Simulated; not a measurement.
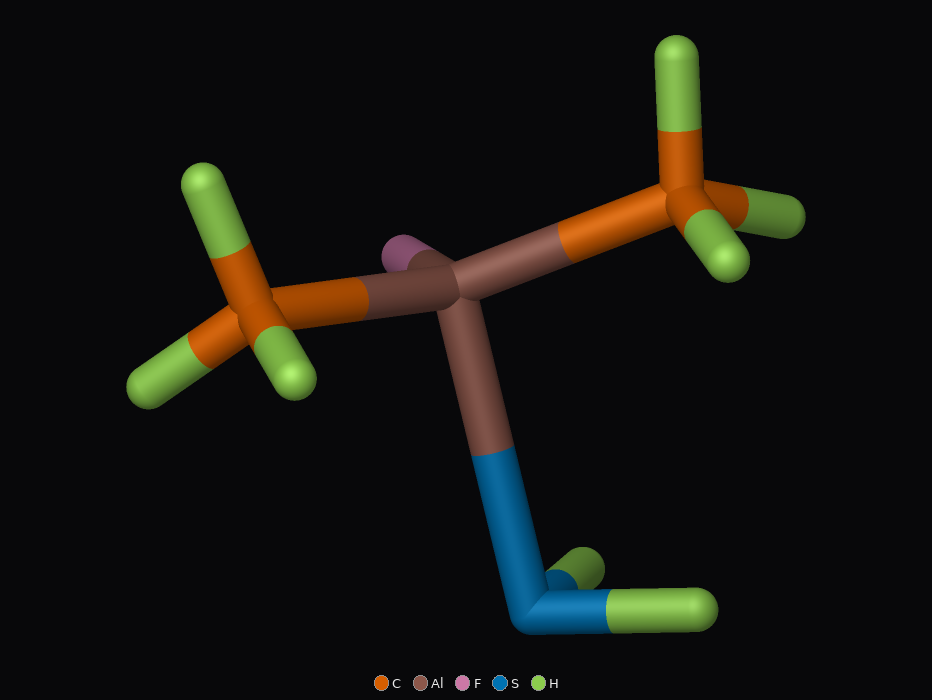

The structure as it stands in the input.

Input:

```yaml
crystal:
  periodic: [false, false, false]
  atoms:
    - {symbol: C, position_ang: [-1.372987, -1.015513, 0.485659]}
    - {symbol: Al, position_ang: [-0.115884, 0.043407, -0.577681]}
    - {symbol: C, position_ang: [1.701886, -0.550438, -0.973218]}
    - {symbol: F, position_ang: [-0.808024, 1.117281, -1.666944]}
    - {symbol: S, position_ang: [0.343924, 2.006202, 1.076750]}
    - {symbol: H, position_ang: [-0.913069, -1.406314, 1.399618]}
    - {symbol: H, position_ang: [-2.262894, -0.447264, 0.773266]}
    - {symbol: H, position_ang: [-1.724427, -1.884334, -0.081654]}
    - {symbol: H, position_ang: [1.697139, -1.373480, -1.695991]}
    - {symbol: H, position_ang: [2.215134, -0.919978, -0.079323]}
    - {symbol: H, position_ang: [2.314067, 0.247931, -1.402462]}
    - {symbol: H, position_ang: [-0.746269, 2.644598, 0.618249]}
    - {symbol: H, position_ang: [-0.308295, 1.503203, 2.138432]}
basis:
  gaussian: {orbitals: "6-31G*"}
hamiltonian: {xc: {name: BLYP}}
md: {timestep: 0.5 fs, n_steps: 20, ensemble: nve, temperature: 1000, initial_velocities: maxwell_boltzmann, seed: 779}
```

It was started with:

```sh
dft run in.yaml --threads 4 --pin off --events-out ev --progress --plain --max-ram 10444MiB
```

Result (its end):

```
mean field -22352.75993758 eV, -821.4487764613 hartree, gradient 2.5e-5 eV, S^2 0.000000; 1 other end points of the search recorded, 0 dependent functions left out
the calculation of the forces begins
reference -22352.76033193 eV, -821.4487909532 hartree; 29, 29 occupied and 70, 70 virtual orbitals, 1240 factors
md step    20: t =    10.00 fs  T =   669.2 K  F+E_penalty+E_count = -22352.75993758 eV  E_kin = 0.951575 eV  conserved = -22351.80836226 eV  (29 SCF iters)
Total energy: -22352.76033193 eV, -821.4487909532 hartree
Atom 0 at    -1.252365    -1.002178     0.529632 Å, force    -0.931722    -0.636927    -0.933250 eV/Å
Atom 1 at    -0.125198     0.114388    -0.601273 Å, force     1.189406    -2.058563     0.059871 eV/Å
Atom 2 at     1.647656    -0.667425    -1.014397 Å, force     1.403371     0.185732     0.277176 eV/Å
Atom 3 at    -0.787173     1.090282    -1.766681 Å, force    -0.546271     0.754721    -0.507739 eV/Å
Atom 4 at     0.307449     2.007580     1.133820 Å, force     0.577651     0.618113    -0.900862 eV/Å
Atom 5 at    -0.959011    -1.133574     1.547048 Å, force     0.793351    -0.343243     1.165625 eV/Å
Atom 6 at    -2.085126    -0.331719     0.629604 Å, force    -1.479730     0.507308     0.169838 eV/Å
Atom 7 at    -1.695723    -1.989525     0.183637 Å, force     0.597402     0.869010     0.010115 eV/Å
Atom 8 at     1.759858    -1.456515    -1.824718 Å, force    -0.412902     0.500078     0.836536 eV/Å
Atom 9 at     2.157787    -1.053765    -0.043694 Å, force    -0.631180     0.317885    -1.294106 eV/Å
Atom 10 at     2.301178     0.171728    -1.378790 Å, force    -0.019417    -0.366765     0.184566 eV/Å
Atom 11 at    -0.932120     2.494410     0.940964 Å, force    -0.328221     0.294485    -0.113787 eV/Å
Atom 12 at    -0.050149     1.463477     2.278950 Å, force    -0.211738    -0.641834     1.046017 eV/Å
Dipole moment:    -0.093487     0.417038     0.812349 e Å
```

The run converged.

The run behind this (13 atoms in its input) took 29 s of wall time on 4 threads of Arm Neoverse V1. The host was shared, and the program was a development build.
